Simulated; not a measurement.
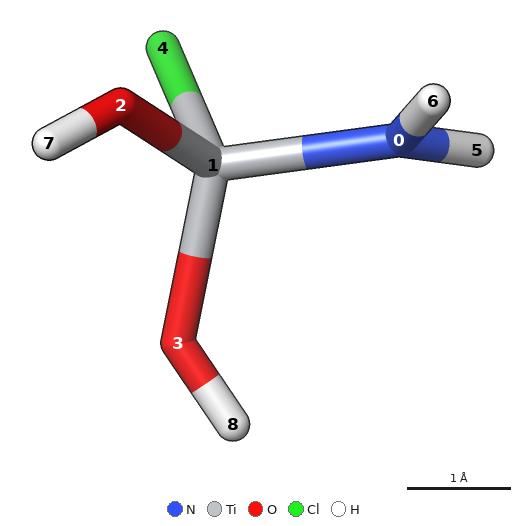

The structure as it stands in the input. Atoms are numbered from 0, in the order of the input.

Input file:

```yaml
crystal:
  periodic: [false, false, false]
  atoms:
    - {symbol: N, position_ang: [-0.601448, 0.167968, -1.349107]}
    - {symbol: Ti, position_ang: [0.316730, 0.234738, 0.271243]}
    - {symbol: O, position_ang: [1.570580, -1.026938, 0.181440]}
    - {symbol: O, position_ang: [-0.797109, -0.082820, 1.633235]}
    - {symbol: Cl, position_ang: [1.173569, 2.276832, 0.529192]}
    - {symbol: H, position_ang: [-1.275638, 0.852813, -1.662193]}
    - {symbol: H, position_ang: [-0.387890, -0.488755, -2.086582]}
    - {symbol: H, position_ang: [1.829041, -1.743114, 0.763100]}
    - {symbol: H, position_ang: [-1.739336, -0.236924, 1.702473]}
basis:
  gaussian: {orbitals: "6-31G*"}
hamiltonian: {xc: {name: PBE}}
md: {timestep: 0.5 fs, n_steps: 20, ensemble: nvt_nose_hoover, temperature: 700, initial_velocities: maxwell_boltzmann, seed: 531}
```

Command:

```sh
dft run in.yaml --threads 2 --pin off --events-out ev --progress --plain --max-ram 22528MiB --backend cpu
```

Output (its end):

```
mean field -41273.32925746 eV, -1516.7668741443 hartree, gradient 1.7e-5 eV, S^2 0.000000; 1 other end points of the search recorded, 0 dependent functions left out
the calculation of the forces begins
reference -41273.32934157 eV, -1516.7668772354 hartree; 33, 33 occupied and 75, 75 virtual orbitals, 1267 factors
md step    20: t =    10.00 fs  T =   380.1 K  F+E_penalty+E_count = -41273.32925746 eV  E_kin = 0.343962 eV  conserved = -41272.98627185 eV  (31 SCF iters)
Total energy: -41273.32934157 eV, -1516.7668772354 hartree
Atom 0 at    -0.619129     0.121883    -1.359680 Å, force    -0.159670     0.575343     0.832003 eV/Å
Atom 1 at     0.330228     0.228956     0.267230 Å, force    -2.003027    -0.198123     1.330691 eV/Å
Atom 2 at     1.573199    -0.984068     0.160651 Å, force    -0.852491     1.560123    -1.530451 eV/Å
Atom 3 at    -0.868030    -0.056595     1.707273 Å, force     3.264284     0.677702    -0.816714 eV/Å
Atom 4 at     1.180792     2.258121     0.527099 Å, force     0.216542     0.450597    -0.005953 eV/Å
Atom 5 at    -1.238430     0.897909    -1.591826 Å, force    -0.372801     0.284789     0.104812 eV/Å
Atom 6 at    -0.200938    -0.154215    -2.224765 Å, force     0.561772    -0.701210    -0.896010 eV/Å
Atom 7 at     2.064665    -1.639135     0.583462 Å, force     1.573780    -2.149531     1.457070 eV/Å
Atom 8 at    -1.764347    -0.244234     1.515865 Å, force    -2.228389    -0.499689    -0.475447 eV/Å
Dipole moment:    -0.218729    -0.549064    -0.390033 e Å
```

The calculation finished and met its thresholds.

Time and hardware: the run behind this (9 atoms in its input) took 41 s of wall time on 2 threads of AMD EPYC 7R13. The host was shared with other jobs. The program was a development build.
